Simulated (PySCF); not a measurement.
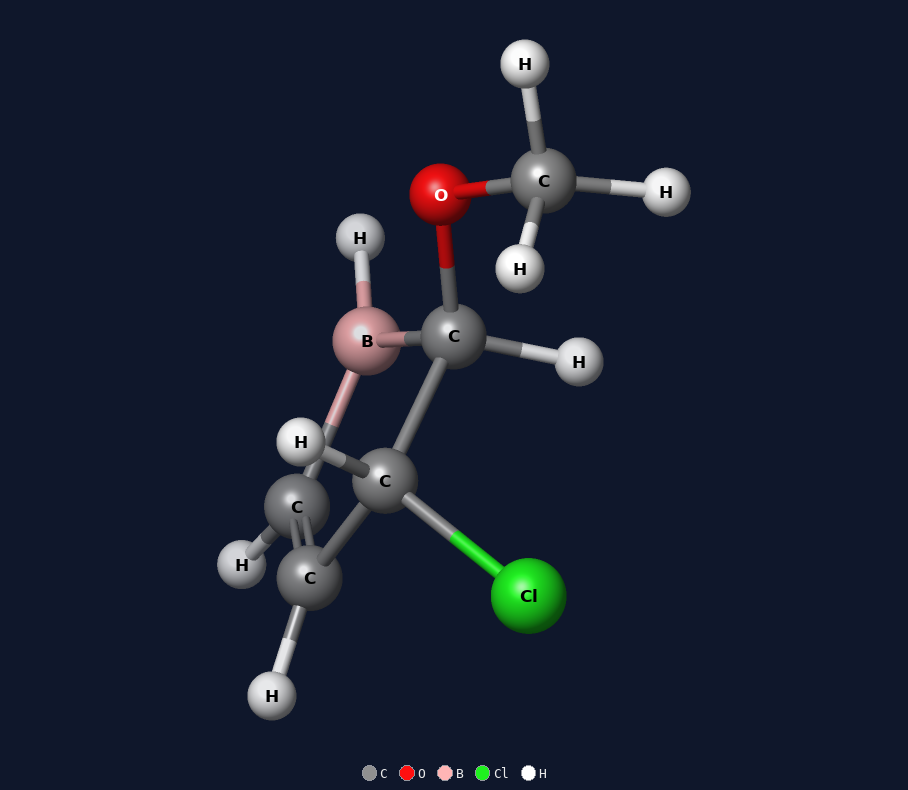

Multiple sticks mark multiple bonds (one Kekulé form).

Computed geometry: GFN2-xTB optimisation. No frequency run is at hand to confirm it as a minimum.

Give the formula.

Answer. C₅H₈BClO, 16 atoms: 5 carbon, 8 hydrogen, 1 boron, 1 chlorine and 1 oxygen.

Describe its rings.

Answer. Independent rings (smallest set): 1 of 5 members.

Give a SMILES string for it.

Answer. CO[C@@H]1BC=C[C@H]1Cl

How many bonds of each kind are drawn?

Answer. 7 C–H, 3 C–C, 2 C–O, 2 C–B, 1 C–Cl, 1 B–H.

More results for the same structure follow; atom numbers are the same in all pictures, views and colours differ.

## Symmetry

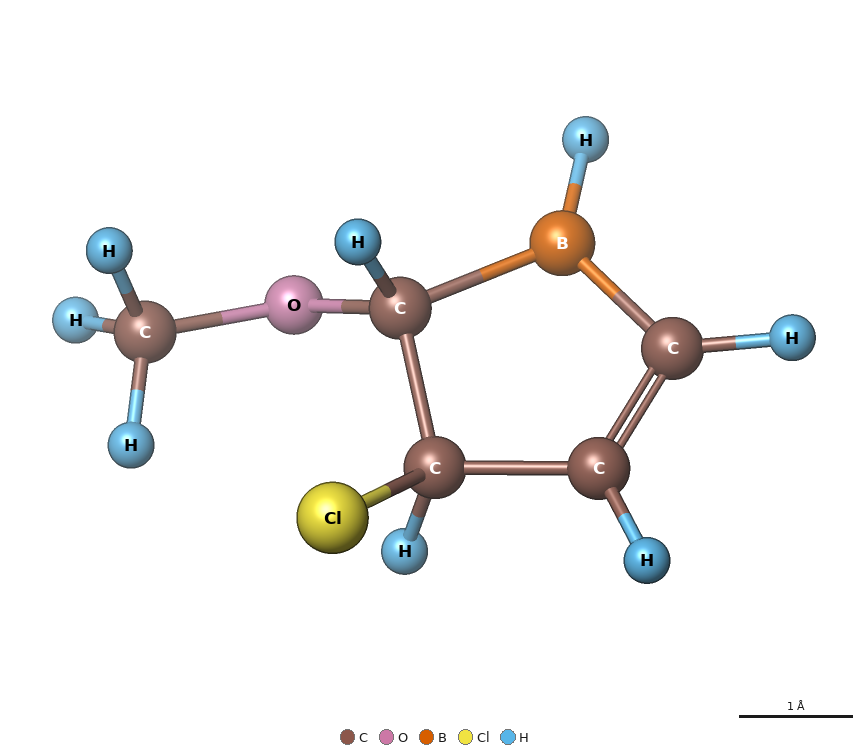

Distant atoms are faded towards the background colour. No frequency run is at hand to confirm it as a minimum. Masses are those of the most abundant isotopes; constants are for the rigid equilibrium geometry.

Classify the rotor and give the rotational constants (cm⁻¹).

Answer. An asymmetric top (C1): A = 0.0647, B = 0.0594, C = 0.0330 cm⁻¹. Ray's parameter κ is 0.67, nearer the oblate limit.

## Spin–spin coupling

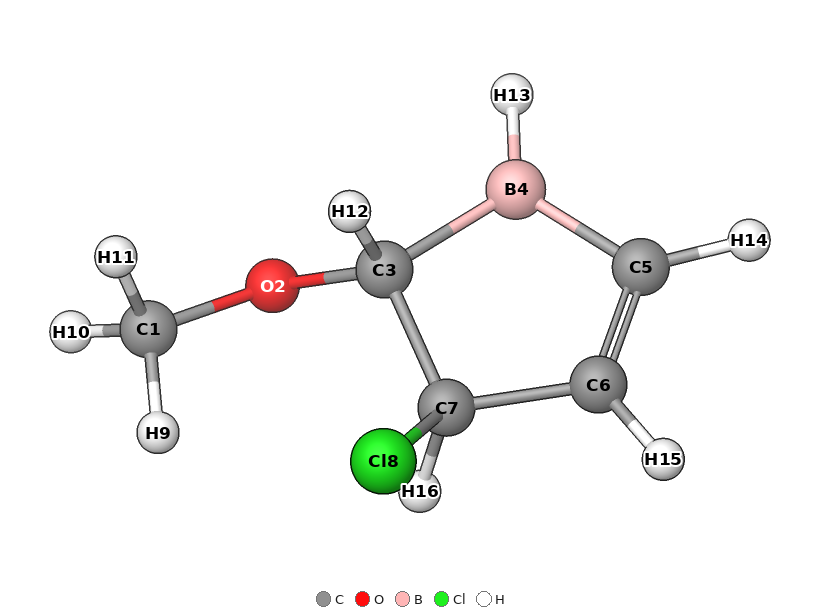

No frequency run is at hand to confirm it as a minimum. Properties computed with B3LYP/pcJ-1 indirect spin-spin coupling, non-relativistic, gas phase (PySCF 2.14.0). Isotopes: 11B, 13C, 1H, 17O.

Give the spin–spin coupling constants of these pairs, with the number of bonds between them: C3/B4, B4/C5, O2/B4, B4/C6.

```
  pair  bonds apart  J (Hz)
C3, B4            1    55.4
B4, C5            1    59.9
O2, B4            2    −9.6
B4, C6            2     2.9
```

## Dipole moment

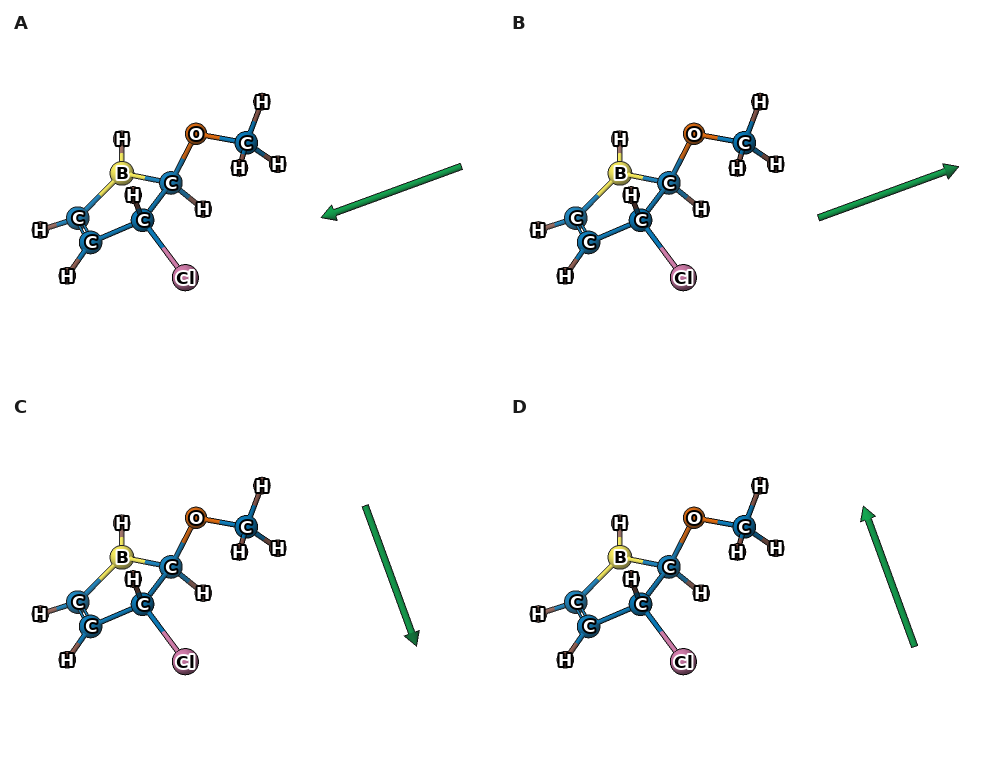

The same molecule four times, each with an arrow. No frequency run is at hand to confirm it as a minimum. Method: B3LYP/pcJ-1, gas phase (PySCF 2.14.0).

Which arrow points along the dipole moment, from the negative to the positive end?

Answer. A. The dipole moment is 0.76 D.

## Quadrupole coupling

No frequency run is at hand to confirm it as a minimum. Electric field gradients from the ground-state density, B3LYP/pcJ-1 (PySCF 2.14.0), non-relativistic apart from any core potentials.

Give the largest field-gradient component, the quadrupole coupling constant and the asymmetry for 17O at O2 (Q = −25.6 mb), 11B at B4 (Q = 40.59 mb), 35Cl at Cl8 (Q = −81.7 mb), 2H at H9 (Q = 2.86 mb), 2H at H10 (Q = 2.86 mb), 2H at H11 (Q = 2.86 mb), 2H at H12 (Q = 2.86 mb).

```csv
atom,V_zz (a.u.),e²qQ/h (MHz),η
O2,2.019,−12.15,0.94
B4,0.548,5.22,0.12
Cl8,3.776,−72.5,0.02
H9,0.280,0.188,0.10
H10,0.296,0.199,0.07
H11,0.281,0.189,0.09
H12,0.263,0.177,0.09
```

The geometry is semi-empirical. Around B such bond lengths and angles can be off by a tenth of an ångström or more and by several degrees, and values that hang on the shape move with them.

Time and hardware: the B3LYP/pcJ-1 indirect spin-spin coupling run behind this (16 atoms in its input) took 2.5 min (wall time) on one thread (processor not recorded).
